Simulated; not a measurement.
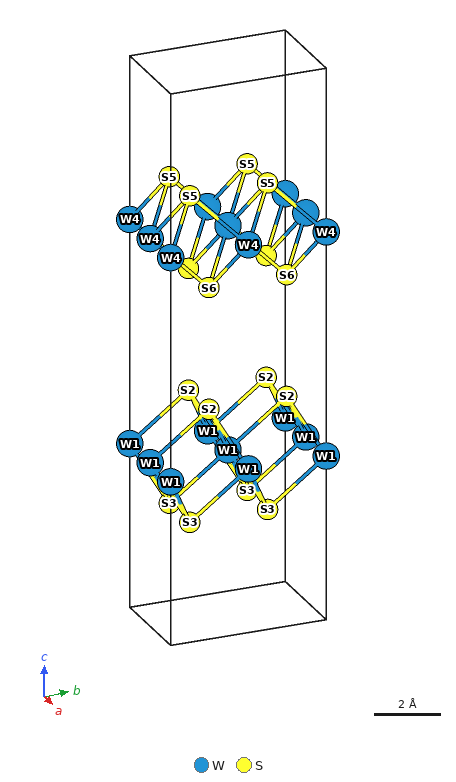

Fig. 1: The structure (ball-and-stick view of the 2 × 2 repeat of the cell, with the vacuum cut short, seen slightly off an axis; atoms are numbered from 1 in the order of the input). An atom can appear more than once, as a periodic image.

## WS2: single-point calculation

WS2 (slab, 6 atoms in the cell), set up with DFT, PBE, dispersion d3bj, plane waves, PAW, PAW set soft_1.

## Input
```yaml
crystal:
  lattice:
    - [3.1686761383, 0.0, 0.0]
    - [-1.5843380691, 2.7441540321, 0.0]
    - [0.0, 0.0, 23.8714679901]
  atoms:
    - { symbol: W, position: [0.0, 0.0, 0.2552363768] }
    - { symbol: S, position: [0.3333333333, 0.6666666667, 0.3219631905] }
    - { symbol: S, position: [0.6666666667, 0.3333333333, 0.188509563] }
    - { symbol: W, position: [1.0, 1.0, 0.5474569473] }
    - { symbol: S, position: [0.6666666667, 0.3333333333, 0.614183761] }
    - { symbol: S, position: [0.3333333333, 0.6666666667, 0.4807301336] }
basis:
  ecutwfc: 420
kpoints:
  mp_grid: { grid: [12, 12, 1] }
hamiltonian:
  xc: pbe
  pseudopotentials: { kind: paw, paw: { folder: soft_1 } }
  dispersion: d3bj
scf:
  occupations: { method: fermi_dirac, width: 0.3 }
  n_extra_bands: 0
  max_iter: 75
output:
  forces: true
  eigenvalues: true
efield:
  axis: 3
  dipole_correction: true
  ramp_width: 0.04
```

Machine: 1 thread of Intel Xeon (Sapphire Rapids), 16 GiB of memory available, shared host.

Command:
```bash
dft run input.yaml --threads 1 --pin off --max-ram 3072MiB --backend cpu --events-out ev --progress --plain --runs-dir out
```

## What the program printed
```
Error: inconsistent input (scf.n_extra_bands, scf.occupations.method): n_bands = 26 leaves no empty band above the 26 bands per channel that the deck's 52 electrons occupy, and the occupations search for the Fermi level (a smearing at a finite width, or tetrahedra): a level found among occupied bands alone can fill a metal as an insulator; raise scf.n_extra_bands until at least 27 bands are solved (omitted, it auto-derives to 37) (see scf.n_extra_bands in the input reference)
```

## What the run reported

```csv
quantity,value
outcome,refused by the program
```

The input was spoiled on purpose: too few bands (`scf.n_extra_bands` and `scf.occupations`). Smearing needs empty bands above the Fermi level. The program refused the input: “inconsistent input (scf.n_extra_bands, scf.occupations.method): n_bands = 26 leaves no empty band above the 26 bands per channel that the deck's 52 electrons occupy, and the occupations search for the Fermi level (a smearing at a finite width, or tetrahedra): a level found among occupied bands alone can fill a metal as an insulator …”

The run behind this (6 atoms in its input) lasted 0.06 s of wall time on one thread of Intel Xeon Platinum 8488C (Sapphire Rapids). The machine was shared, and the program was a development build.
